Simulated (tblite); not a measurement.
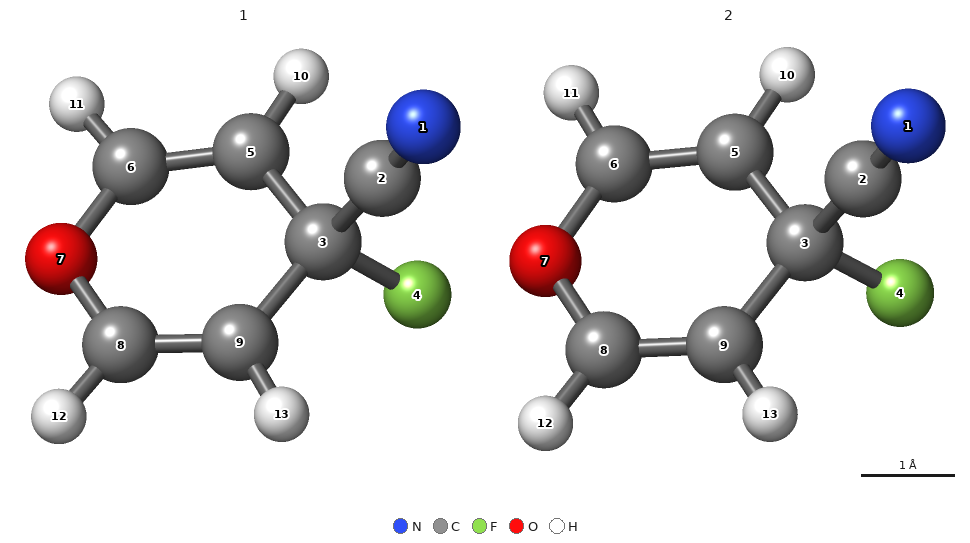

Two geometries of C6H4FNO, drawn at one scale. One is the start of a relaxation, the other its converged end. Style: ball-and-stick. Shown at a tilt.

Theory: tblite, GFN2-xTB geometry optimisation, gas phase. 

Question: Which of the two is the end point?

Answer: Structure 1 is the relaxed one. The largest move after the best rigid fit is that of H11, 0.16 Å. By element the largest moves are H 0.16 Å, C 0.07 Å, F 0.03 Å, O 0.03 Å, N 0.01 Å. Some distances before and after: O7–C8 1.395 → 1.352 Å, C6–O7 1.391 → 1.352 Å, N1–C2 1.180 → 1.142 Å, C3–F4 1.384 → 1.413 Å. Bond angles that change, for instance: O7–C6–H11 121.1° → 111.6°, C5–C6–H11 116.6° → 123.2°, O7–C8–H12 115.9° → 111.7°. Over 23 geometry steps the energy falls by 0.318 eV.

Run time: the GFN2-xTB geometry optimisation behind this (13 atoms in its input) needed 0.11 s of wall time on one thread of Arm Neoverse V2, with a peak memory of 0.18 GiB. The host was shared with other jobs, which can slow a run.
